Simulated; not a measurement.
**MoSi2P4 monolayer in a perpendicular field**

Wanted: the out-of-plane response of the MoSi2P4 monolayer. A positive field points along +c.

Program: an electronic-structure code. Level of theory: plane-wave DFT, PBE-D3(BJ), built-in PAW (set soft_1); PAW set soft_1. Results are calculated unless marked as measured.

### Step 1. The structure

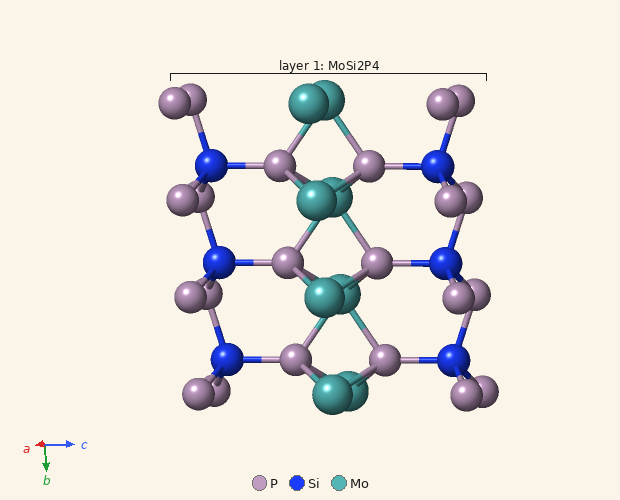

The starting structure, seen from the side, with the c axis across the page (phosphorus pink, silicon blue, molybdenum teal). 1×3×1 cells are drawn. Bonds to atoms that aren't drawn are left out. Some periodic images of atoms are drawn too.

The cell holds 7 atoms: 4 P, 2 Si and 1 Mo. Its edges and angles: a = 3.480 Å, b = 3.480 Å, c = 47.564 Å, α = 90.0°, β = 90.0°, γ = 120.0°. Vacuum lies along c.

### Step 2. Relaxation

The starting cell is a guess, so the in-plane lattice and the atoms are relaxed first, with the slab cut off from its images along the normal.

input.yaml reads:

```yaml
crystal:
  lattice:
    - [3.48, 0.0, 0.0]
    - [-1.74, 3.0137684052, 0.0]
    - [0.0, 0.0, 47.5637228417]
  atoms:
    - { symbol: P, position: [0.0, 0.0, 0.4131299828] }
    - { symbol: Si, position: [0.3333333333, 0.6666666667, 0.4266789168] }
    - { symbol: P, position: [0.3333333333, 0.6666666667, 0.4710404569] }
    - { symbol: Mo, position: [0.0, 0.0, 0.5] }
    - { symbol: P, position: [0.3333333333, 0.6666666667, 0.5289595431] }
    - { symbol: Si, position: [0.3333333333, 0.6666666667, 0.5733210832] }
    - { symbol: P, position: [0.0, 0.0, 0.5868700172] }
  periodic: [true, true, false]
kpoints:
  mp_grid: { grid: [12, 12, 1] }
hamiltonian:
  xc: pbe
  dispersion: d3bj
  pseudopotentials: { kind: paw, paw: { folder: soft_1 } }
scf:
  occupations: { method: fermi_dirac, width: 0.05 }
  convergence: { dr2_threshold: 1.0e-09 }
relax:
  f_tol: 0.004
  max_steps: 90
  cell: {}
output:
  write_potential: true
  write_density: true
  volumetric_format: npy
```

Started as:

```bash
> dft run input.yaml --threads 2 --pin off --max-ram 3072MiB --backend cpu --events-out ev --progress --plain --runs-dir out
```

Numbers of over 12 decimals in the logs are rounded to 6 here.

Log:

```text
Warning: relax.cell: scf.convergence.dr2_threshold = 1e-9 eV is looser than the 2.09855049712e-10 eV advised for a relaxation that steers and ends on the stress (1e-10 eV for each atom of the cell: 7, times the square of relax.cell.stress_2d_tol = 0.05 N/m over 18.3 Å (the atoms' height at the walk's start and 5 Å past either face), 2.738e-2 GPa, over a crystal's default 0.05). What an SCF threshold leaves in a stress goes as its square root, and in the free energy as the threshold itself, and one threshold admits the most on a small cell: [figures from the program's tests cut] Set scf.convergence.dr2_threshold to 2.09855049712e-10 eV or tighter. [rest of the remark cut]
Engine: dft, aarch64-unknown-linux-gnu
Pseudopotentials: kind: paw
Pseudopotential: P, paw, valence charge 5, recommended cutoff 420 eV (normal), soft_1/P.paw
Pseudopotential: Si, paw, valence charge 4, recommended cutoff 420 eV (normal), soft_1/Si.paw
Pseudopotential: Mo, paw, valence charge 14, recommended cutoff 420 eV (normal), soft_1/Mo.paw
Functional definition: PBE
  parameter kappa = 0.804
  parameter beta = 0.066725
  exchange = pbe_x(kappa = kappa, mu = beta*pi^2/3)
  correlation = pbe_c(beta = beta)
Crystal: 7 atoms, lattice volume = 498.844 Å³
Basis set: ecut = 420 eV, 9681 PW (Γ), exchange–correlation on 48×48×640 points (8 copies of the dense FFT grid, shifted against one another)
Bands: 28, of which v1, the nominal top of the filled ones, is band 21 counted from 1 (20 counted from 0)
Symmetry: 12 space group operations
Space group: P-6m2 (ITA 187), of the structure as read, at distance tolerance 7.9e-5 Å
k-points: 19 of 144 (time reversal used)
Non-local potential: P, projectors of the file, l = 0: 2, l = 1: 2, l = 2: 1
Non-local potential: Si, projectors of the file, l = 0: 2, l = 1: 2, l = 2: 1
Non-local potential: Mo, projectors of the file, l = 0: 3, l = 1: 2, l = 2: 2, l = 3: 1
PAW form: soft (Blöchl's): semilocal exchange-correlation on the pseudo side does not see the compensation charge
PAW one-centre angular grid: P, 110 points (default); XC on 64 Gauss nodes
PAW one-centre angular grid: Si, 110 points (default); XC on 64 Gauss nodes
PAW one-centre angular grid: Mo, 590 points (default); XC on 64 Gauss nodes
Initial density: superposition of atomic densities (neutral atoms: chi_scale 0, normalization atom)
Initial wavefunctions: pseudopotential atomic-orbital guess
Functional: x = pbe(κ = 0.804, μ = 0.219515), c = pbe(β = 0.066725)
SCF iter   1: F=—  HF=-9255.485773 eV  |F-HF|=—  |Δ(HF+E_count)|=         —  Δρ=3.62e-2  dr2=8.62e0  ethr=3.10e-3  ⟨swp⟩=20.7  Hψ=5698  notcnv=0
preconditioner: auto → LDOS  [insulator: Δε(μ)=0.357 eV  Ē_g=8.691 eV  σ=0.050 eV  W_gap=0.94  n_scr=26 (ndim 8)  ℏωp=9.7 eV  f_vac=0.731  D(μ)=0.05/eV (n_scr^D=2)  ε∞_Penn≈2.2  β→1.0]
SCF iter   2: F=—  HF=-9262.549879 eV  |F-HF|=—  |Δ(HF+E_count)|=    7.06e0  Δρ=7.86e-2  dr2=6.48e1  ethr=3.10e-3  ⟨swp⟩=6.6  Hψ=2023  notcnv=0  defer=31  recentre
SCF iter   3: F=—  HF=-9253.717609 eV  |F-HF|=—  |Δ(HF+E_count)|=    8.83e0  Δρ=1.62e-2  dr2=1.64e0  ethr=3.10e-3  ⟨swp⟩=6.6  Hψ=2192  notcnv=0  defer=20
SCF iter   4: F=—  HF=-9253.345781 eV  |F-HF|=—  |Δ(HF+E_count)|=   3.72e-1  Δρ=1.66e-3  dr2=2.69e-2  ethr=3.10e-3  ⟨swp⟩=4.1  Hψ=1370  notcnv=0  defer=29
SCF iter   5: F=—  HF=-9253.338690 eV  |F-HF|=—  |Δ(HF+E_count)|=   7.09e-3  Δρ=5.31e-4  dr2=1.95e-3  ethr=6.41e-5  ⟨swp⟩=3.4  Hψ=1292  notcnv=0  defer=29
SCF iter   6: F=—  HF=-9253.338890 eV  |F-HF|=—  |Δ(HF+E_count)|=   2.00e-4  Δρ=1.61e-4  dr2=1.01e-3  ethr=4.64e-6  ⟨swp⟩=3.3  Hψ=1195  notcnv=0  defer=29
SCF iter   7: F=—  HF=-9253.338816 eV  |F-HF|=—  |Δ(HF+E_count)|=   7.36e-5  Δρ=7.80e-5  dr2=1.62e-4  ethr=2.40e-6  ⟨swp⟩=2.4  Hψ=761  notcnv=0  defer=29
SCF iter   8: F=—  HF=-9253.338805 eV  |F-HF|=—  |Δ(HF+E_count)|=   1.14e-5  Δρ=2.63e-5  dr2=8.17e-6  ethr=3.86e-7  ⟨swp⟩=3.3  Hψ=965  notcnv=0  defer=29
SCF iter   9: F=—  HF=-9253.338778 eV  |F-HF|=—  |Δ(HF+E_count)|=   2.67e-5  Δρ=6.52e-6  dr2=4.25e-7  ethr=1.94e-8  ⟨swp⟩=3.5  Hψ=1169  notcnv=0  defer=29
SCF iter  10: F=—  HF=-9253.338837 eV  |F-HF|=—  |Δ(HF+E_count)|=   5.90e-5  Δρ=2.78e-6  dr2=3.62e-8  ethr=1.01e-9  ⟨swp⟩=3.3  Hψ=1121  notcnv=0  defer=29
SCF iter  11: F=—  HF=-9253.338837 eV  |F-HF|=—  |Δ(HF+E_count)|=   3.49e-8  Δρ=6.49e-7  dr2=1.39e-9  ethr=8.62e-11  ⟨swp⟩=3.4  Hψ=1181  notcnv=0  defer=29
SCF iter  12: F=-9253.338837 eV  HF=-9253.338837 eV  |F-HF|=3.01e-9  |Δ(HF+E_count)|=   1.82e-8  Δρ=1.74e-7  dr2=1.16e-10  ethr=2.38e-12  ⟨swp⟩=12.9  Hψ=4619  notcnv=0
SCF 1 converged in 12 iterations: F = -9253.338837 eV  dr2 = 1.16e-10
  greatest PAW one-centre occupation: 0.999 electrons in one spin orbital (limit 2), on the Mo atom at site 3 (counted from 0), in its partial waves of l = 0
relax step   1: F+E_penalty+E_count = -9253.33883729 eV  Δ(F+E_penalty+E_count) = +0.000e0 eV  max|allowed force component| = 3.492e0 eV/Å  Δτ_max = 0.0000 Å  P = +9.174 N/m  Ω = 498.844 Å³  fix = [c, alpha, beta]  reactions: c +0.000 N/m  (12 SCF iters, accepted)
Crystal: 7 atoms, lattice volume = 499.805 Å³
Basis set: ecut = 420 eV, 9717 PW (Γ), exchange–correlation on 48×48×640 points (8 copies of the dense FFT grid, shifted against one another)
Initial density: handed on by an earlier stage of this run
Initial wavefunctions: those handed on with the density
iter 1 solved again at ethr=4.65e-4 eV; its pass at ethr=3.10e-3 eV (dr2=1.95e-1 eV) is discarded
SCF iter   1: F=—  HF=-9254.541714 eV  |F-HF|=—  |Δ(HF+E_count)|=         —  Δρ=4.40e-3  dr2=2.01e-1  ethr=4.65e-4  ⟨swp⟩=2.3  Hψ=5187  notcnv=0
preconditioner: auto → Resta (q_TF=auto, 1.806 Å⁻¹)  ε∞=2.4  [insulator: Δε(μ)=0.386 eV  Ē_g=8.162 eV  σ=0.050 eV  W_gap=0.96  n_scr=26 (ndim 8)  ℏωp=9.7 eV  f_vac=0.728  D(μ)=0.04/eV (n_scr^D=0)  ε∞_Penn≈2.4  vacuum switching on, ρ_ref=4.8e-3 e/Å³]
SCF iter   2: F=—  HF=-9254.510024 eV  |F-HF|=—  |Δ(HF+E_count)|=   3.17e-2  Δρ=2.12e-3  dr2=4.61e-2  ethr=4.65e-4  ⟨swp⟩=4.9  Hψ=1080  notcnv=0
SCF iter   3: F=—  HF=-9254.504997 eV  |F-HF|=—  |Δ(HF+E_count)|=   5.03e-3  Δρ=1.24e-3  dr2=1.32e-2  ethr=1.10e-4  ⟨swp⟩=4.3  Hψ=1180  notcnv=0  defer=8
SCF iter   4: F=—  HF=-9254.505848 eV  |F-HF|=—  |Δ(HF+E_count)|=   8.50e-4  Δρ=1.14e-3  dr2=1.51e-2  ethr=3.14e-5  ⟨swp⟩=3.6  Hψ=1156  notcnv=0  defer=15
SCF iter   5: F=—  HF=-9254.503824 eV  |F-HF|=—  |Δ(HF+E_count)|=   2.02e-3  Δρ=2.94e-4  dr2=5.03e-4  ethr=3.14e-5  ⟨swp⟩=2.5  Hψ=769  notcnv=0  defer=15
[...]
SCF iter   9: F=—  HF=-9254.972266 eV  |F-HF|=—  |Δ(HF+E_count)|=   6.05e-5  Δρ=4.15e-6  dr2=1.35e-7  ethr=1.29e-9  ⟨swp⟩=3.6  Hψ=1309  notcnv=0  defer=27
SCF iter  10: F=—  HF=-9254.972266 eV  |F-HF|=—  |Δ(HF+E_count)|=   2.99e-8  Δρ=6.94e-7  dr2=4.23e-9  ethr=3.20e-10  ⟨swp⟩=3.1  Hψ=1048  notcnv=0  defer=27
SCF iter  11: F=-9254.972266 eV  HF=-9254.972266 eV  |F-HF|=1.91e-10  |Δ(HF+E_count)|=  6.38e-10  Δρ=1.00e-7  dr2=1.05e-10  ethr=2.38e-12  ⟨swp⟩=14.0  Hψ=4942  notcnv=0
SCF 3 converged in 11 iterations: F = -9254.972266 eV  dr2 = 1.05e-10
relax step   3: F+E_penalty+E_count = -9254.97226607 eV  Δ(F+E_penalty+E_count) = -4.683e-1 eV  max|allowed force component| = 6.950e-1 eV/Å  Δτ_max = 0.1946 Å  P = -1.457 N/m  Ω = 494.501 Å³  energy of the carried Pulay correction = +7.038e-5 eV  fix = [c, alpha, beta]  reactions: c -0.000 N/m  (11 SCF iters, accepted)
[...]
relax step   4: F+E_penalty+E_count = -9255.15072204 eV  Δ(F+E_penalty+E_count) = -1.785e-1 eV  max|allowed force component| = 1.505e-1 eV/Å  Δτ_max = 0.1948 Å  P = -0.280 N/m  Ω = 480.437 Å³  energy of the carried Pulay correction = +3.026e-4 eV  fix = [c, alpha, beta]  reactions: c -0.000 N/m  (12 SCF iters, accepted)
[...]
relax step   5: F+E_penalty+E_count = -9255.15160192 eV  Δ(F+E_penalty+E_count) = -8.799e-4 eV  max|allowed force component| = 3.810e-2 eV/Å  Δτ_max = 0.0051 Å  P = +0.008 N/m  Ω = 480.213 Å³  energy of the carried Pulay correction = +3.063e-4 eV  fix = [c, alpha, beta]  reactions: c +0.000 N/m  (10 SCF iters, accepted)
[...]
relax step   6: F+E_penalty+E_count = -9255.15164852 eV  Δ(F+E_penalty+E_count) = -4.660e-5 eV  max|allowed force component| = 7.819e-3 eV/Å  Δτ_max = 0.0015 Å  P = -0.079 N/m  Ω = 480.623 Å³  energy of the carried Pulay correction = +2.995e-4 eV  fix = [c, alpha, beta]  reactions: c -0.000 N/m  (7 SCF iters, accepted)
[...]
relax step   7: F+E_penalty+E_count = -9255.15166651 eV  Δ(F+E_penalty+E_count) = -1.800e-5 eV  max|allowed force component| = 1.486e-3 eV/Å  Δτ_max = 0.0008 Å  P = -0.002 N/m  Ω = 480.380 Å³  energy of the carried Pulay correction = +3.035e-4 eV  fix = [c, alpha, beta]  reactions: c -0.000 N/m  (7 SCF iters, accepted)
Initial wavefunctions: pseudopotential atomic-orbital guess (no wavefunctions were taken with the density)
iter 1 solved again at ethr=2.59e-7 eV; its pass at ethr=3.10e-3 eV (dr2=1.09e-4 eV) is discarded
SCF iter   1: F=—  HF=-9255.151522 eV  |F-HF|=—  |Δ(HF+E_count)|=         —  Δρ=1.45e-5  dr2=1.62e-7  ethr=2.59e-7  ⟨swp⟩=7.1  Hψ=8330  notcnv=0
preconditioner: auto → Resta (q_TF=auto, 1.818 Å⁻¹)  ε∞=2.5  [insulator: Δε(μ)=0.990 eV  Ē_g=8.011 eV  σ=0.050 eV  W_gap=1.00  n_scr=26 (ndim 8)  ℏωp=9.9 eV  f_vac=0.715  D(μ)=0.00/eV (n_scr^D=0)  ε∞_Penn≈2.5  vacuum switching on, ρ_ref=4.7e-3 e/Å³]
SCF iter   2: F=—  HF=-9255.151399 eV  |F-HF|=—  |Δ(HF+E_count)|=   1.23e-4  Δρ=7.01e-6  dr2=4.36e-8  ethr=3.85e-10  ⟨swp⟩=4.6  Hψ=1640  notcnv=0
SCF iter   3: F=—  HF=-9255.151399 eV  |F-HF|=—  |Δ(HF+E_count)|=   4.71e-8  Δρ=2.13e-6  dr2=3.15e-8  ethr=1.04e-10  ⟨swp⟩=2.7  Hψ=990  notcnv=0
SCF iter   4: F=—  HF=-9255.151399 eV  |F-HF|=—  |Δ(HF+E_count)|=  2.16e-10  Δρ=5.62e-7  dr2=1.26e-9  ethr=7.51e-11  ⟨swp⟩=3.3  Hψ=1038  notcnv=0
SCF iter   5: F=-9255.151399 eV  HF=-9255.151399 eV  |F-HF|=2.36e-10  |Δ(HF+E_count)|=  3.55e-10  Δρ=2.10e-7  dr2=2.91e-10  ethr=2.38e-12  ⟨swp⟩=18.7  Hψ=5144  notcnv=0
SCF 8 converged in 5 iterations: F = -9255.151399 eV  dr2 = 2.91e-10
relax step   8: F+E_penalty+E_count = -9255.15139917 eV  Δ(F+E_penalty+E_count) = +2.673e-4 eV  max|allowed force component| = 1.476e-3 eV/Å  Δτ_max = 0.0000 Å  P = -0.003 N/m  Ω = 480.380 Å³  fix = [c, alpha, beta]  reactions: c -0.000 N/m  stress off target by 3.10e-3 N/m on what of the cell is left free  SCF on the basis re-selected at this cell (its energy is not comparable with the rows above)  (5 SCF iters)
basis re-selected at this cell: Δ(F+E_penalty+E_count) = +2.673e-4 eV, ΔP = -0.001 N/m vs the last step (what re-selecting the basis moved, of the pressure what is left beyond the Pulay correction that the steps carried, after the strain that the cell walked since its last selection, with what the two solves' SCF thresholds leave and, on support functions, any second-order correction that the steps lacked; it is no m [...]
WARN: The output density's exchange-correlation potential varies sharply where the density is thin. Do not read a vacuum level from v_tot or v_xc, or from such a field of the output density. On a cell that repeats whose density bears no net charge and no dipole along the vacuum's axis use v_es (v_loc + v_h of the components); under efield.dipole_correction with no amplitude use v_es + v_field, which holds any externa [...]
SCF converged after 5 iterations
Free energy (F): -9255.151399 eV
Harris-Foulkes:  -9255.151399 eV  (|F-HF|=2.36e-10)
Internal energy: -9255.151397 eV  (E = F + TS)
E sigma→0 (E₀):  -9255.151398 eV
Entropy (-TS):   -0.000002 eV (-0.000 meV/atom)
Fermi energy:    -4.929138 eV
--- Per-component energies (eV) ---
  E_band       = -730.952260
  E_kinetic    = 784.688537
  E_local      = -136542.567105  (includes V_loc(G=0)·N_el)
  E_nonlocal   = 323.667398
  E_hartree    = 67729.660895
  E_xc         = -583.060361
  E_vxc        = -562.334347  (∫ρ·V_xc dr)
  E_paw        = -6467.918106  (= ΣΔE_a)
  E_vpaw       = -193.732227  (= ΣTr[D̂ρ^β])
  E_aug_tail   = 0.000116  (compensation charges beyond the density's cutoff)
  E_ewald      = 65502.908786
  E_disp       = -2.531556  (pairwise vdW)
  E_smearing   = -0.000002  (= −TS)
  E_closure    = 0.000000  (closes the sum)
  Σ components = -9255.151399   (vs F -9255.151399, Δ=0.00e0)
--- Forces (eV/Å), atoms counted from 1 ---
  atom   1  P     -0.00000000    -0.00000000     0.00099739
  atom   2  Si     0.00000000     0.00000000    -0.00147636
  atom   3  P     -0.00000000    -0.00000000    -0.00016309
  atom   4  Mo    -0.00000000    -0.00000000     0.00000000
  atom   5  P     -0.00000000    -0.00000000     0.00016309
  atom   6  Si     0.00000000     0.00000000     0.00147636
  atom   7  P     -0.00000000    -0.00000000    -0.00099739
  max |Σ_I F_I| component: 7.59e-16 eV/Å
--- 2D stress c σ (N/m, compression-positive) ---
       -0.003104       0.000000       0.000000
        0.000000      -0.003104       0.000000
        0.000000       0.000000       0.000000
  P = ½ c Tr σ = -0.0031 N/m
--- Band table (eV; the first three rows and the last of 19) ---
  k-point 0: bands = [... 17 lower, -6.0477, -5.9886, -5.9886, -5.6535, -2.6165, -2.6165, -2.3079, -2.3079, ... 3 higher]
  k-point 1: bands = [... 17 lower, -6.2547, -6.2248, -6.1817, -5.6441, -2.8488, -2.6380, -2.4298, -2.2807, ... 3 higher]
  k-point 2: bands = [... 17 lower, -6.6997, -6.6027, -6.3266, -5.8116, -3.2116, -3.1771, -2.4657, -2.0540, ... 3 higher]
  k-point 18: bands = [... 17 lower, -8.1137, -6.8917, -6.2072, -5.4248, -4.4348, -3.8802, -3.7545, -2.8417, ... 3 higher]
  the weakly bound empty levels are not read free of the cell's end (no_gap_told)
--- Relaxed structure (7 steps of the walk, 7 accepted, 1 SCFs on fresh bases) ---
  F+E_penalty+E_count = -9255.15139917 eV   max|allowed force component| = 1.476e-3 eV/Å   (the final SCF, on the basis selected at the relaxed cell)
  cell:  # Å, volume = 480.3803 Å³
    - [3.414990, 0, 0.0]
    - [-1.707495, 2.957468, 0.0]
    - [0.0, 0.0, 47.5637228417]
  atoms:
    - { symbol: P, position: [1.0573552618554972e-17, -5.1357255561990634e-17, 0.400904] }
    - { symbol: Si, position: [0.333333, 0.666667, 0.422868] }
    - { symbol: P, position: [0.333333, 0.666667, 0.469882] }
    - { symbol: Mo, position: [1.0573552618554984e-17, -5.1357255561990634e-17, 0.500000] }
    - { symbol: P, position: [0.333333, 0.666667, 0.530118] }
    - { symbol: Si, position: [0.333333, 0.666667, 0.577132] }
    - { symbol: P, position: [1.0573552618554972e-17, -5.1357255561990634e-17, 0.599096] }
```

Run time: 1.8 min. Hardware: 2 threads of Arm Neoverse V2, shared host; peak memory 0.72 GiB; 3.5 min of CPU time.

Relaxation path:

| step | energy less that of the first step (eV) | largest force component (eV/Å) | volume (Å³) |
| --- | --- | --- | --- |
| 1 | 0.0000 | 3.4922 | 498.84 |
| 2 | -1.1651 | 1.9731 | 499.80 |
| 3 | -1.6334 | 0.6950 | 494.50 |
| 4 | -1.8119 | 0.1505 | 480.44 |
| 5 | -1.8128 | 0.0381 | 480.21 |
| 6 | -1.8128 | 0.0078 | 480.62 |
| 7 | -1.8128 | 0.0015 | 480.38 |
| 8* | -1.8126 | 0.0015 | 480.38 |

Relaxation steps marked * repeat the geometry before them on a plane-wave basis chosen anew for their cell, so energy and pressure can jump there.

Forces are held to the 12 operations that the run works with; a distortion that breaks them can't arise in this run.

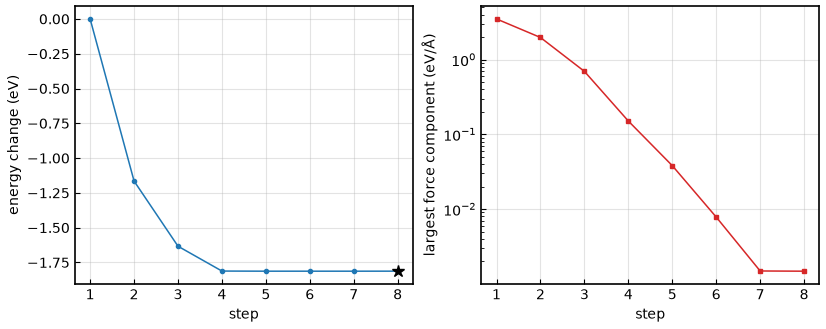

Energy and largest force along the relaxation. Stars mark steps on a basis chosen anew.

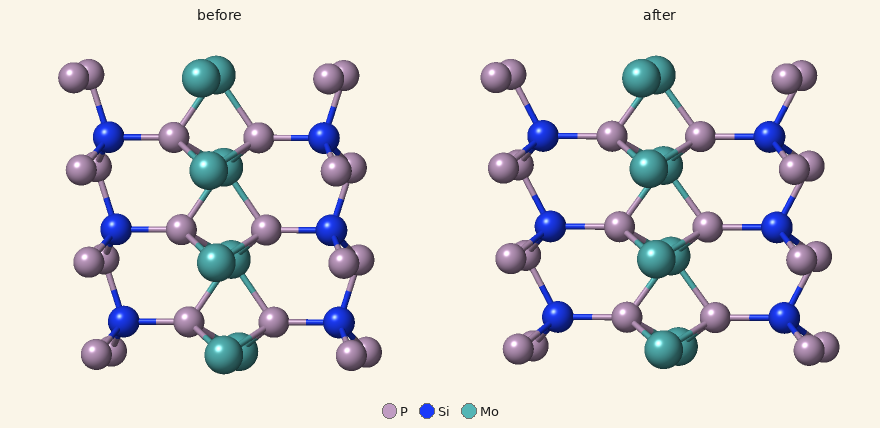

Before and after, at one scale. Bonds to atoms that aren't drawn are left out.

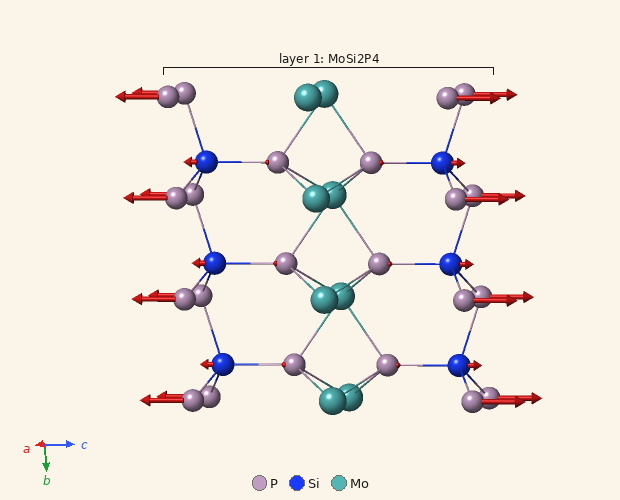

Displacements in the relaxation, exaggerated, measured against the changing cell; the longest in the cell stands for 0.58 Å. Bonds to atoms that aren't drawn are left out. 1×3×1 cells are drawn. Some periodic images of atoms are drawn too.

| cell as run | before | after | change |
| --- | --- | --- | --- |
| a (Å) | 3.480 | 3.415 | -1.9 % |
| b (Å) | 3.480 | 3.415 | -1.9 % |

The atoms that moved most (Å, along periodic axes as changes of fractional coordinates times the final cell, across vacuum about the mean position):

| atom | dx | dy | dz | length |
| --- | --- | --- | --- | --- |
| P1 | 0.000 | 0.000 | -0.581 | 0.581 |
| P7 | 0.000 | 0.000 | 0.581 | 0.581 |
| Si2 | 0.000 | 0.000 | -0.181 | 0.181 |
| Si6 | 0.000 | 0.000 | 0.181 | 0.181 |
| P5 | 0.000 | 0.000 | 0.055 | 0.055 |
| P3 | 0.000 | 0.000 | -0.055 | 0.055 |

The relaxed structure:

```cif
data_structure
_symmetry_space_group_name_H-M 'P 1'
_symmetry_Int_Tables_number 1
_cell_length_a 3.4150
_cell_length_b 3.4150
_cell_length_c 47.5637
_cell_angle_alpha 90.000
_cell_angle_beta 90.000
_cell_angle_gamma 120.000
_cell_volume 480.38
loop_
_atom_site_label
_atom_site_type_symbol
_atom_site_fract_x
_atom_site_fract_y
_atom_site_fract_z
_atom_site_occupancy
P1 P 0.00000 0.00000 0.40090 1
Si2 Si 0.33333 0.66667 0.42287 1
P3 P 0.33333 0.66667 0.46988 1
Mo4 Mo 0.00000 0.00000 0.50000 1
P5 P 0.33333 0.66667 0.53012 1
Si6 Si 0.33333 0.66667 0.57713 1
P7 P 0.00000 0.00000 0.59910 1
```

The lattice constant a goes from 3.480 to 3.415 Å.

(Continued in part 2 of 2.)

[Logs are printed without paths, hosts, clocks, repeated set-up lines and the standing remarks that a program may print on its own settings, such as how far it seeks lower states.]

[Hosts, paths, dates, database ids (printed as entryN), source tags and the programs' standing remarks are cut or masked in the printed files.]

[Maps of the electrostatic potential energy from the program leave out the sawtooth potential of an applied field or a dipole correction, so their vacuum need not be flat; planar profiles and work functions include it.]
